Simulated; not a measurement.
Molecular dynamics, with input and output: CH6BNSi (part 1 of 3)

- system: CH6BNSi
- method: RKS PBE-D4/cc-pVDZ

It belongs to a series of runs on one base structure; here: dynamics from the highest image of the converged band. Figures and captions count atoms from 1; the log counts them from 0 in places.

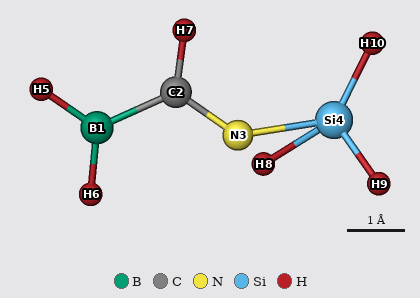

Fig. 1: The structure as given in the input (ball-and-stick view, seen at a tilt; atoms are numbered from 1 in the order of the input). Bond lengths as drawn: B–C 1.53 Å, B–H 1.22 Å, C–H 1.11 Å, C–N 1.34 Å, H–Si 1.50 to 1.68 Å and N–Si 1.77 Å.

## Input
```yaml
crystal:
  periodic: [false, false, false]
  atoms:
    - { symbol: B, position_ang: [-1.565657, 1.429368, 0.237937] }
    - { symbol: C, position_ang: [-0.170485, 0.866254, -0.052121] }
    - { symbol: "N", position_ang: [0.136191, -0.392863, 0.269639] }
    - { symbol: Si, position_ang: [1.366848, -1.558704, -0.222356] }
    - { symbol: H, position_ang: [-1.790655, 2.61362, 0.075613] }
    - { symbol: H, position_ang: [-2.443623, 0.682333, 0.625924] }
    - { symbol: H, position_ang: [0.634665, 1.48907, -0.50404] }
    - { symbol: H, position_ang: [-0.290187, -1.463316, -0.486636] }
    - { symbol: H, position_ang: [1.499, -2.575263, 0.877413] }
    - { symbol: H, position_ang: [2.707005, -1.141698, -0.818373] }
basis:
  gaussian: { orbitals: cc-pVDZ }
hamiltonian:
  xc: pbe
  dispersion: d4
md:
  timestep: 0.5
  n_steps: 200
  ensemble: nve
  temperature: 300.0
  initial_velocities: maxwell_boltzmann
  seed: 3006
```

Hardware: 2 threads of Intel Xeon (Sapphire Rapids), 16 GiB of memory available, shared host.

Launched with:
```bash
dft run input.yaml --threads 2 --pin off --max-ram 3072MiB --backend cpu --events-out ev --progress --plain --runs-dir out
```

## The program's output
```
Engine: dft, x86_64-unknown-linux-gnu
Functional definition: PBE
  parameter kappa = 0.804
  parameter beta = 0.06672455060314922
  exchange = pbe_x(kappa = kappa, mu = beta*pi^2/3)
  correlation = pbe_c(beta = beta)
1118 factors; their error is unknown
mean field evaluation 1: about -11153.8106 eV, gradient 6.4e1 eV
mean field evaluation 2: about -10948.3795 eV, gradient 2.3e2 eV
mean field evaluation 4: about -11164.9959 eV, gradient 1.8e1 eV
mean field evaluation 8: about -11166.5457 eV, gradient 1.3e-1 eV
mean field evaluation 16: about -11166.5075 eV, gradient 1.9e-3 eV
mean field -11166.50749701 eV, -410.3615815844 hartree, gradient 1.9e-5 eV, S^2 0.000000; 0 other end points of the search recorded, 0 dependent functions left out
the calculation of the forces begins
reference -11166.50753713 eV, -410.3615830589 hartree; 19, 19 occupied and 71, 71 virtual orbitals, 1118 factors
md step     0: t =     0.00 fs  T =   300.0 K  F+E_penalty+E_count = -11166.68544432 eV  E_kin = 0.310224 eV  conserved = -11166.37522032 eV  (30 SCF iters)
these checks for a lower state are left out or cut short: starts, cluster_reference, orbital_swaps, neighbouring_geometries, increment
1118 factors; their error is unknown
mean field -11166.50065028 eV, -410.3613299720 hartree, gradient 1.5e-5 eV, S^2 0.000000; 0 other end points of the search recorded, 0 dependent functions left out
the calculation of the forces begins
reference -11166.50069038 eV, -410.3613314455 hartree; 19, 19 occupied and 71, 71 virtual orbitals, 1118 factors
md step     1: t =     0.50 fs  T =   293.8 K  F+E_penalty+E_count = -11166.67895846 eV  E_kin = 0.303864 eV  conserved = -11166.37509421 eV  (33 SCF iters, 3 dispersion substeps)
[... from here on the SCF iterations and repeated set-up lines of each step are left out, up to the last step ...]
md step     2: t =     1.00 fs  T =   276.8 K  F+E_penalty+E_count = -11166.66107555 eV  E_kin = 0.286207 eV  conserved = -11166.37486831 eV  (33 SCF iters, 3 dispersion substeps)
md step     3: t =     1.50 fs  T =   252.0 K  F+E_penalty+E_count = -11166.63517229 eV  E_kin = 0.260579 eV  conserved = -11166.37459370 eV  (33 SCF iters, 3 dispersion substeps)
md step     4: t =     2.00 fs  T =   223.5 K  F+E_penalty+E_count = -11166.60544691 eV  E_kin = 0.231129 eV  conserved = -11166.37431828 eV  (32 SCF iters, 3 dispersion substeps)
md step     5: t =     2.50 fs  T =   195.4 K  F+E_penalty+E_count = -11166.57615699 eV  E_kin = 0.202077 eV  conserved = -11166.37408032 eV  (33 SCF iters, 3 dispersion substeps)
md step     6: t =     3.00 fs  T =   171.3 K  F+E_penalty+E_count = -11166.55100795 eV  E_kin = 0.177103 eV  conserved = -11166.37390539 eV  (32 SCF iters, 3 dispersion substeps)
md step     7: t =     3.50 fs  T =   153.7 K  F+E_penalty+E_count = -11166.53274004 eV  E_kin = 0.158934 eV  conserved = -11166.37380629 eV  (33 SCF iters, 3 dispersion substeps)
md step     8: t =     4.00 fs  T =   144.2 K  F+E_penalty+E_count = -11166.52291211 eV  E_kin = 0.149126 eV  conserved = -11166.37378569 eV  (32 SCF iters, 3 dispersion substeps)
md step     9: t =     4.50 fs  T =   143.1 K  F+E_penalty+E_count = -11166.52185055 eV  E_kin = 0.148012 eV  conserved = -11166.37383815 eV  (33 SCF iters, 3 dispersion substeps)
md step    10: t =     5.00 fs  T =   149.7 K  F+E_penalty+E_count = -11166.52872987 eV  E_kin = 0.154778 eV  conserved = -11166.37395236 eV  (32 SCF iters, 3 dispersion substeps)
md step    11: t =     5.50 fs  T =   162.1 K  F+E_penalty+E_count = -11166.54175485 eV  E_kin = 0.167643 eV  conserved = -11166.37411171 eV  (32 SCF iters, 3 dispersion substeps)
md step    12: t =     6.00 fs  T =   178.1 K  F+E_penalty+E_count = -11166.55842887 eV  E_kin = 0.184133 eV  conserved = -11166.37429541 eV  (33 SCF iters, 3 dispersion substeps)
md step    13: t =     6.50 fs  T =   194.8 K  F+E_penalty+E_count = -11166.57589720 eV  E_kin = 0.201419 eV  conserved = -11166.37447851 eV  (33 SCF iters, 3 dispersion substeps)
md step    14: t =     7.00 fs  T =   209.6 K  F+E_penalty+E_count = -11166.59135594 eV  E_kin = 0.216723 eV  conserved = -11166.37463305 eV  (33 SCF iters, 3 dispersion substeps)
md step    15: t =     7.50 fs  T =   220.3 K  F+E_penalty+E_count = -11166.60250184 eV  E_kin = 0.227771 eV  conserved = -11166.37473079 eV  (33 SCF iters, 3 dispersion substeps)
md step    16: t =     8.00 fs  T =   225.5 K  F+E_penalty+E_count = -11166.60797412 eV  E_kin = 0.233225 eV  conserved = -11166.37474883 eV  (33 SCF iters, 3 dispersion substeps)
md step    17: t =     8.50 fs  T =   225.4 K  F+E_penalty+E_count = -11166.60770928 eV  E_kin = 0.233034 eV  conserved = -11166.37467482 eV  (33 SCF iters, 3 dispersion substeps)
md step    18: t =     9.00 fs  T =   221.1 K  F+E_penalty+E_count = -11166.60312109 eV  E_kin = 0.228609 eV  conserved = -11166.37451240 eV  (31 SCF iters, 3 dispersion substeps)
md step    19: t =     9.50 fs  T =   215.4 K  F+E_penalty+E_count = -11166.59703011 eV  E_kin = 0.222747 eV  conserved = -11166.37428280 eV  (34 SCF iters, 3 dispersion substeps)
md step    20: t =    10.00 fs  T =   212.1 K  F+E_penalty+E_count = -11166.59331669 eV  E_kin = 0.219294 eV  conserved = -11166.37402289 eV  (34 SCF iters, 3 dispersion substeps)
md step    21: t =    10.50 fs  T =   215.2 K  F+E_penalty+E_count = -11166.59633130 eV  E_kin = 0.222551 eV  conserved = -11166.37378053 eV  (34 SCF iters, 3 dispersion substeps)
md step    22: t =    11.00 fs  T =   228.7 K  F+E_penalty+E_count = -11166.61014587 eV  E_kin = 0.236540 eV  conserved = -11166.37360555 eV  (33 SCF iters, 3 dispersion substeps)
md step    23: t =    11.50 fs  T =   255.5 K  F+E_penalty+E_count = -11166.63777999 eV  E_kin = 0.264242 eV  conserved = -11166.37353828 eV  (34 SCF iters, 3 dispersion substeps)
md step    24: t =    12.00 fs  T =   296.9 K  F+E_penalty+E_count = -11166.68058105 eV  E_kin = 0.306986 eV  conserved = -11166.37359535 eV  (34 SCF iters, 3 dispersion substeps)
md step    25: t =    12.50 fs  T =   352.2 K  F+E_penalty+E_count = -11166.73797726 eV  E_kin = 0.364221 eV  conserved = -11166.37375608 eV  (34 SCF iters, 3 dispersion substeps)
md step    26: t =    13.00 fs  T =   419.5 K  F+E_penalty+E_count = -11166.80779704 eV  E_kin = 0.433837 eV  conserved = -11166.37396050 eV  (34 SCF iters, 3 dispersion substeps)
md step    27: t =    13.50 fs  T =   496.1 K  F+E_penalty+E_count = -11166.88717326 eV  E_kin = 0.513044 eV  conserved = -11166.37412941 eV  (34 SCF iters, 3 dispersion substeps)
md step    28: t =    14.00 fs  T =   579.8 K  F+E_penalty+E_count = -11166.97371798 eV  E_kin = 0.599510 eV  conserved = -11166.37420796 eV  (34 SCF iters, 3 dispersion substeps)
md step    29: t =    14.50 fs  T =   669.3 K  F+E_penalty+E_count = -11167.06630996 eV  E_kin = 0.692096 eV  conserved = -11166.37421427 eV  (33 SCF iters, 3 dispersion substeps)
md step    30: t =    15.00 fs  T =   764.5 K  F+E_penalty+E_count = -11167.16481558 eV  E_kin = 0.790562 eV  conserved = -11166.37425382 eV  (33 SCF iters, 3 dispersion substeps)
md step    31: t =    15.50 fs  T =   864.7 K  F+E_penalty+E_count = -11167.26863370 eV  E_kin = 0.894172 eV  conserved = -11166.37446217 eV  (33 SCF iters, 3 dispersion substeps)
md step    32: t =    16.00 fs  T =   967.1 K  F+E_penalty+E_count = -11167.37494766 eV  E_kin = 1.000053 eV  conserved = -11166.37489463 eV  (33 SCF iters, 3 dispersion substeps)
md step    33: t =    16.50 fs  T =  1066.3 K  F+E_penalty+E_count = -11167.47815327 eV  E_kin = 1.102690 eV  conserved = -11166.37546291 eV  (33 SCF iters, 3 dispersion substeps)
md step    34: t =    17.00 fs  T =  1155.8 K  F+E_penalty+E_count = -11167.57122668 eV  E_kin = 1.195240 eV  conserved = -11166.37598647 eV  (33 SCF iters, 3 dispersion substeps)
md step    35: t =    17.50 fs  T =  1230.0 K  F+E_penalty+E_count = -11167.64824575 eV  E_kin = 1.271933 eV  conserved = -11166.37631251 eV  (33 SCF iters, 3 dispersion substeps)
md step    36: t =    18.00 fs  T =  1286.2 K  F+E_penalty+E_count = -11167.70640865 eV  E_kin = 1.330011 eV  conserved = -11166.37639791 eV  (33 SCF iters, 3 dispersion substeps)
md step    37: t =    18.50 fs  T =  1325.0 K  F+E_penalty+E_count = -11167.74645029 eV  E_kin = 1.370144 eV  conserved = -11166.37630625 eV  (33 SCF iters, 3 dispersion substeps)
md step    38: t =    19.00 fs  T =  1349.5 K  F+E_penalty+E_count = -11167.77158469 eV  E_kin = 1.395447 eV  conserved = -11166.37613723 eV  (33 SCF iters, 3 dispersion substeps)
md step    39: t =    19.50 fs  T =  1363.5 K  F+E_penalty+E_count = -11167.78594777 eV  E_kin = 1.409979 eV  conserved = -11166.37596909 eV  (33 SCF iters, 3 dispersion substeps)
md step    40: t =    20.00 fs  T =  1370.8 K  F+E_penalty+E_count = -11167.79337722 eV  E_kin = 1.417535 eV  conserved = -11166.37584237 eV  (33 SCF iters, 3 dispersion substeps)
md step    41: t =    20.50 fs  T =  1374.2 K  F+E_penalty+E_count = -11167.79680830 eV  E_kin = 1.421047 eV  conserved = -11166.37576087 eV  (33 SCF iters, 3 dispersion substeps)
md step    42: t =    21.00 fs  T =  1375.6 K  F+E_penalty+E_count = -11167.79823684 eV  E_kin = 1.422531 eV  conserved = -11166.37570615 eV  (33 SCF iters, 3 dispersion substeps)
md step    43: t =    21.50 fs  T =  1376.4 K  F+E_penalty+E_count = -11167.79899626 eV  E_kin = 1.423332 eV  conserved = -11166.37566460 eV  (33 SCF iters, 3 dispersion substeps)
md step    44: t =    22.00 fs  T =  1377.4 K  F+E_penalty+E_count = -11167.79998579 eV  E_kin = 1.424348 eV  conserved = -11166.37563827 eV  (33 SCF iters, 3 dispersion substeps)
md step    45: t =    22.50 fs  T =  1379.0 K  F+E_penalty+E_count = -11167.80165969 eV  E_kin = 1.426015 eV  conserved = -11166.37564485 eV  (33 SCF iters, 3 dispersion substeps)
md step    46: t =    23.00 fs  T =  1381.0 K  F+E_penalty+E_count = -11167.80376723 eV  E_kin = 1.428058 eV  conserved = -11166.37570898 eV  (33 SCF iters, 3 dispersion substeps)
md step    47: t =    23.50 fs  T =  1382.0 K  F+E_penalty+E_count = -11167.80499007 eV  E_kin = 1.429145 eV  conserved = -11166.37584509 eV  (32 SCF iters, 3 dispersion substeps)
md step    48: t =    24.00 fs  T =  1379.7 K  F+E_penalty+E_count = -11167.80273215 eV  E_kin = 1.426690 eV  conserved = -11166.37604187 eV  (32 SCF iters, 3 dispersion substeps)
md step    49: t =    24.50 fs  T =  1370.3 K  F+E_penalty+E_count = -11167.79329466 eV  E_kin = 1.417039 eV  conserved = -11166.37625564 eV  (32 SCF iters, 3 dispersion substeps)
md step    50: t =    25.00 fs  T =  1350.1 K  F+E_penalty+E_count = -11167.77253167 eV  E_kin = 1.396114 eV  conserved = -11166.37641796 eV  (32 SCF iters, 3 dispersion substeps)
md step    51: t =    25.50 fs  T =  1315.6 K  F+E_penalty+E_count = -11167.73688697 eV  E_kin = 1.360438 eV  conserved = -11166.37644934 eV  (33 SCF iters, 3 dispersion substeps)
md step    52: t =    26.00 fs  T =  1265.2 K  F+E_penalty+E_count = -11167.68460663 eV  E_kin = 1.308330 eV  conserved = -11166.37627669 eV  (33 SCF iters, 3 dispersion substeps)
md step    53: t =    26.50 fs  T =  1200.1 K  F+E_penalty+E_count = -11167.61684767 eV  E_kin = 1.240985 eV  conserved = -11166.37586259 eV  (32 SCF iters, 3 dispersion substeps)
md step    54: t =    27.00 fs  T =  1124.7 K  F+E_penalty+E_count = -11167.53825549 eV  E_kin = 1.163009 eV  conserved = -11166.37524661 eV  (32 SCF iters, 3 dispersion substeps)
md step    55: t =    27.50 fs  T =  1046.2 K  F+E_penalty+E_count = -11167.45644381 eV  E_kin = 1.081874 eV  conserved = -11166.37456952 eV  (32 SCF iters, 3 dispersion substeps)
md step    56: t =    28.00 fs  T =   972.9 K  F+E_penalty+E_count = -11167.38007022 eV  E_kin = 1.006037 eV  conserved = -11166.37403318 eV  (33 SCF iters, 3 dispersion substeps)
md step    57: t =    28.50 fs  T =   911.1 K  F+E_penalty+E_count = -11167.31599260 eV  E_kin = 0.942173 eV  conserved = -11166.37381935 eV  (32 SCF iters, 3 dispersion substeps)
md step    58: t =    29.00 fs  T =   863.4 K  F+E_penalty+E_count = -11167.26674403 eV  E_kin = 0.892776 eV  conserved = -11166.37396850 eV  (34 SCF iters, 3 dispersion substeps)
md step    59: t =    29.50 fs  T =   827.4 K  F+E_penalty+E_count = -11167.22995787 eV  E_kin = 0.855618 eV  conserved = -11166.37433998 eV  (33 SCF iters, 3 dispersion substeps)
md step    60: t =    30.00 fs  T =   798.3 K  F+E_penalty+E_count = -11167.20023460 eV  E_kin = 0.825512 eV  conserved = -11166.37472300 eV  (33 SCF iters, 3 dispersion substeps)
md step    61: t =    30.50 fs  T =   770.8 K  F+E_penalty+E_count = -11167.17207451 eV  E_kin = 0.797117 eV  conserved = -11166.37495739 eV  (34 SCF iters, 3 dispersion substeps)
md step    62: t =    31.00 fs  T =   741.9 K  F+E_penalty+E_count = -11167.14214338 eV  E_kin = 0.767148 eV  conserved = -11166.37499573 eV  (34 SCF iters, 3 dispersion substeps)
md step    63: t =    31.50 fs  T =   710.8 K  F+E_penalty+E_count = -11167.10995735 eV  E_kin = 0.735069 eV  conserved = -11166.37488865 eV  (34 SCF iters, 3 dispersion substeps)
md step    64: t =    32.00 fs  T =   679.3 K  F+E_penalty+E_count = -11167.07718795 eV  E_kin = 0.702469 eV  conserved = -11166.37471912 eV  (34 SCF iters, 3 dispersion substeps)
md step    65: t =    32.50 fs  T =   649.7 K  F+E_penalty+E_count = -11167.04644834 eV  E_kin = 0.671892 eV  conserved = -11166.37455614 eV  (34 SCF iters, 3 dispersion substeps)
md step    66: t =    33.00 fs  T =   624.5 K  F+E_penalty+E_count = -11167.02024443 eV  E_kin = 0.645805 eV  conserved = -11166.37443985 eV  (34 SCF iters, 3 dispersion substeps)
md step    67: t =    33.50 fs  T =   605.3 K  F+E_penalty+E_count = -11167.00035201 eV  E_kin = 0.625969 eV  conserved = -11166.37438287 eV  (34 SCF iters, 3 dispersion substeps)
md step    68: t =    34.00 fs  T =   593.0 K  F+E_penalty+E_count = -11166.98760755 eV  E_kin = 0.613228 eV  conserved = -11166.37438000 eV  (34 SCF iters, 3 dispersion substeps)
md step    69: t =    34.50 fs  T =   587.5 K  F+E_penalty+E_count = -11166.98197838 eV  E_kin = 0.607561 eV  conserved = -11166.37441741 eV  (34 SCF iters, 3 dispersion substeps)
md step    70: t =    35.00 fs  T =   588.3 K  F+E_penalty+E_count = -11166.98277928 eV  E_kin = 0.608301 eV  conserved = -11166.37447786 eV  (34 SCF iters, 3 dispersion substeps)
md step    71: t =    35.50 fs  T =   594.2 K  F+E_penalty+E_count = -11166.98896925 eV  E_kin = 0.614432 eV  conserved = -11166.37453697 eV  (33 SCF iters, 3 dispersion substeps)
md step    72: t =    36.00 fs  T =   604.4 K  F+E_penalty+E_count = -11166.99955251 eV  E_kin = 0.624991 eV  conserved = -11166.37456156 eV  (33 SCF iters, 3 dispersion substeps)
md step    73: t =    36.50 fs  T =   618.5 K  F+E_penalty+E_count = -11167.01409489 eV  E_kin = 0.639577 eV  conserved = -11166.37451759 eV  (34 SCF iters, 3 dispersion substeps)
md step    74: t =    37.00 fs  T =   637.1 K  F+E_penalty+E_count = -11167.03322142 eV  E_kin = 0.658828 eV  conserved = -11166.37439391 eV  (34 SCF iters, 3 dispersion substeps)
md step    75: t =    37.50 fs  T =   661.9 K  F+E_penalty+E_count = -11167.05873746 eV  E_kin = 0.684504 eV  conserved = -11166.37423351 eV  (34 SCF iters, 3 dispersion substeps)
md step    76: t =    38.00 fs  T =   695.1 K  F+E_penalty+E_count = -11167.09295011 eV  E_kin = 0.718811 eV  conserved = -11166.37413959 eV  (34 SCF iters, 3 dispersion substeps)
md step    77: t =    38.50 fs  T =   737.8 K  F+E_penalty+E_count = -11167.13715911 eV  E_kin = 0.762934 eV  conserved = -11166.37422500 eV  (34 SCF iters, 3 dispersion substeps)
md step    78: t =    39.00 fs  T =   788.7 K  F+E_penalty+E_count = -11167.19006683 eV  E_kin = 0.815536 eV  conserved = -11166.37453055 eV  (34 SCF iters, 3 dispersion substeps)
md step    79: t =    39.50 fs  T =   843.6 K  F+E_penalty+E_count = -11167.24728872 eV  E_kin = 0.872312 eV  conserved = -11166.37497673 eV  (77 SCF iters, 3 dispersion substeps)
md step    80: t =    40.00 fs  T =   896.6 K  F+E_penalty+E_count = -11167.30259251 eV  E_kin = 0.927188 eV  conserved = -11166.37540406 eV  (54 SCF iters, 3 dispersion substeps)
md step    81: t =    40.50 fs  T =   942.5 K  F+E_penalty+E_count = -11167.35026481 eV  E_kin = 0.974598 eV  conserved = -11166.37566722 eV  (33 SCF iters, 3 dispersion substeps)
md step    82: t =    41.00 fs  T =   978.2 K  F+E_penalty+E_count = -11167.38726571 eV  E_kin = 1.011565 eV  conserved = -11166.37570077 eV  (33 SCF iters, 3 dispersion substeps)
md step    83: t =    41.50 fs  T =  1004.4 K  F+E_penalty+E_count = -11167.41418274 eV  E_kin = 1.038655 eV  conserved = -11166.37552808 eV  (33 SCF iters, 3 dispersion substeps)
md step    84: t =    42.00 fs  T =  1024.7 K  F+E_penalty+E_count = -11167.43482143 eV  E_kin = 1.059585 eV  conserved = -11166.37523668 eV  (33 SCF iters, 3 dispersion substeps)
md step    85: t =    42.50 fs  T =  1044.3 K  F+E_penalty+E_count = -11167.45481398 eV  E_kin = 1.079873 eV  conserved = -11166.37494129 eV  (33 SCF iters, 3 dispersion substeps)
md step    86: t =    43.00 fs  T =  1068.7 K  F+E_penalty+E_count = -11167.47983816 eV  E_kin = 1.105098 eV  conserved = -11166.37473989 eV  (32 SCF iters, 3 dispersion substeps)
md step    87: t =    43.50 fs  T =  1101.8 K  F+E_penalty+E_count = -11167.51403017 eV  E_kin = 1.139327 eV  conserved = -11166.37470315 eV  (32 SCF iters, 3 dispersion substeps)
md step    88: t =    44.00 fs  T =  1145.0 K  F+E_penalty+E_count = -11167.55884398 eV  E_kin = 1.183978 eV  conserved = -11166.37486637 eV  (32 SCF iters, 3 dispersion substeps)
md step    89: t =    44.50 fs  T =  1196.5 K  F+E_penalty+E_count = -11167.61251046 eV  E_kin = 1.237299 eV  conserved = -11166.37521159 eV  (32 SCF iters, 3 dispersion substeps)
md step    90: t =    45.00 fs  T =  1251.9 K  F+E_penalty+E_count = -11167.67026764 eV  E_kin = 1.294588 eV  conserved = -11166.37568008 eV  (31 SCF iters, 3 dispersion substeps)
md step    91: t =    45.50 fs  T =  1304.6 K  F+E_penalty+E_count = -11167.72521181 eV  E_kin = 1.349015 eV  conserved = -11166.37619718 eV  (31 SCF iters, 3 dispersion substeps)
md step    92: t =    46.00 fs  T =  1346.9 K  F+E_penalty+E_count = -11167.76948387 eV  E_kin = 1.392814 eV  conserved = -11166.37667018 eV  (32 SCF iters, 3 dispersion substeps)
md step    93: t =    46.50 fs  T =  1371.9 K  F+E_penalty+E_count = -11167.79568337 eV  E_kin = 1.418673 eV  conserved = -11166.37701035 eV  (33 SCF iters, 3 dispersion substeps)
md step    94: t =    47.00 fs  T =  1374.2 K  F+E_penalty+E_count = -11167.79821434 eV  E_kin = 1.421054 eV  conserved = -11166.37716006 eV  (33 SCF iters, 3 dispersion substeps)
md step    95: t =    47.50 fs  T =  1351.1 K  F+E_penalty+E_count = -11167.77423394 eV  E_kin = 1.397146 eV  conserved = -11166.37708828 eV  (33 SCF iters, 3 dispersion substeps)
md step    96: t =    48.00 fs  T =  1303.0 K  F+E_penalty+E_count = -11167.72416569 eV  E_kin = 1.347371 eV  conserved = -11166.37679490 eV  (33 SCF iters, 3 dispersion substeps)
md step    97: t =    48.50 fs  T =  1233.3 K  F+E_penalty+E_count = -11167.65170497 eV  E_kin = 1.275381 eV  conserved = -11166.37632355 eV  (34 SCF iters, 3 dispersion substeps)
md step    98: t =    49.00 fs  T =  1148.3 K  F+E_penalty+E_count = -11167.56320305 eV  E_kin = 1.187453 eV  conserved = -11166.37575044 eV  (34 SCF iters, 3 dispersion substeps)
md step    99: t =    49.50 fs  T =  1055.4 K  F+E_penalty+E_count = -11167.46657782 eV  E_kin = 1.091417 eV  conserved = -11166.37516126 eV  (33 SCF iters, 3 dispersion substeps)
md step   100: t =    50.00 fs  T =   962.6 K  F+E_penalty+E_count = -11167.37005916 eV  E_kin = 0.995426 eV  conserved = -11166.37463315 eV  (34 SCF iters, 3 dispersion substeps)
md step   101: t =    50.50 fs  T =   877.0 K  F+E_penalty+E_count = -11167.28105945 eV  E_kin = 0.906841 eV  conserved = -11166.37421814 eV  (34 SCF iters, 3 dispersion substeps)
md step   102: t =    51.00 fs  T =   804.1 K  F+E_penalty+E_count = -11167.20541457 eV  E_kin = 0.831480 eV  conserved = -11166.37393424 eV  (32 SCF iters, 3 dispersion substeps)
```

The PBE-D4/cc-pVDZ dynamics run behind this (10 atoms in its input) needed 4.1 min (wall time) on 2 threads of Intel Xeon Platinum 8488C (Sapphire Rapids). The machine was shared, and the program was a development build.
